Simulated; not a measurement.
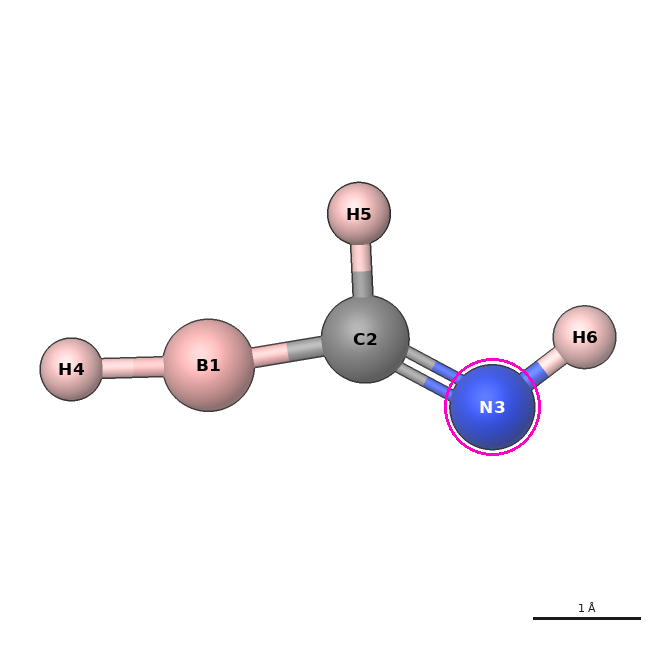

Source: calculation with the program.

Orthographic view. Distant atoms are faded towards the background colour. State: neutral, doublet. Geometry: atoms displaced at random (about 0.05 Å) from a stationary point of GFN2-xTB.

> Name the neighbours of the circled atom.

The circled atom is N3; it is bonded to C2, H6.

> What is the shortest path along bonds from the circled atom to H4?

N3–C2–B1–H4, 3 bonds; through space the two are 3.96 Å apart.

> Which two atoms are farthest apart in space?

H4 and H6, 4.82 Å.

Time and hardware: the CCSD(T)/def2-TZVPP run behind this (6 atoms in its input) took 90 s of wall time on 4 threads (processor not recorded). The program was a development build.
